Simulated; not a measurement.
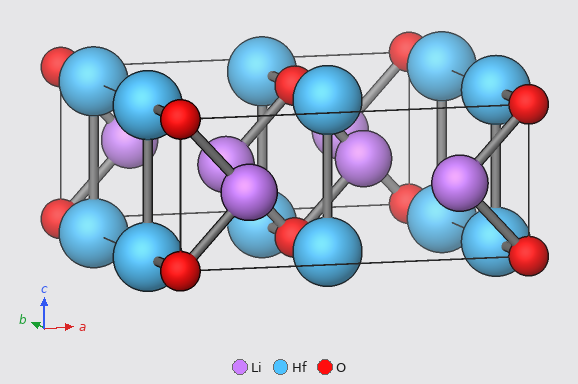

This ball-and-stick model is shown slightly off an axis. Atoms at the boundary of the conventional unit cell (the box) are drawn once for each face, edge or corner they touch. Cell: a = 6.99 Å, b = 7.63 Å, c = 2.94 Å, α = 90.00°, β = 90.00°, γ = 90.00°.

The model was built from a structure type filled with these elements by a generator (whether the compound takes this form wasn't checked). Earlier steps of the study may have refined or changed the cell and positions. It was the input of a calculation with the program.

State composition, symmetry and coordination.

Chemical formula Li2Hf2O. The lattice is base-centred orthorhombic and the space group Cmmm (No. 65). The cell has 10 atoms, namely 4 Li, 4 Hf, 2 O. Li is coordinated by two O in a bent arrangement at about 2.0 Å. O is surrounded by four Li and two Hf in an octahedral arrangement (about 2.0 Å to Li, 2.1 Å to Hf). Not all metal-metal contacts are counted. The bonds build Li2Hf2O chains along [001].

Setup: unnamed code, DFT PBE, scalar-relativistic, plane waves, PAW; a cutoff energy of 420 eV, k-points about 0.18 Å⁻¹ apart, Gaussian smearing of 0.1 eV, no spin polarisation.

Is it conducting or gapped at this level?

A metal: bands cross the Fermi level.

What does a Bader analysis give?

Li +0.82 e; Hf -0.08 e; O -1.48 e.

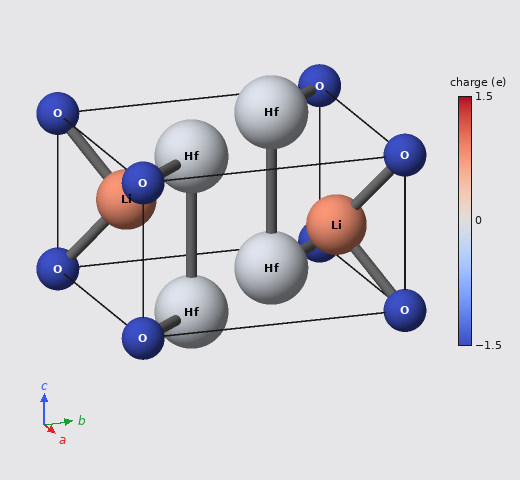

The atoms coloured by those charges. The run's cell of 5 atoms is drawn, so axes and origin can differ from the first picture.

Is the structure relaxed at this level of theory?

Yes. All forces vanish to within 0.01 eV/Å. The pressure is 0.0 GPa, close to zero.

Time and hardware: the PBE single point behind this (5 atoms in its input) needed 4 min (wall time) on one thread of Intel Xeon at 2.5 GHz (Skylake/Cascade Lake), with a peak memory of 0.79 GiB. Command: `dft run input.yaml --threads 1 --pin off --max-ram 2560MiB --backend cpu --events-out ev --progress --plain --runs-dir out`. The host was shared, so the time is rough. The program was a development build.
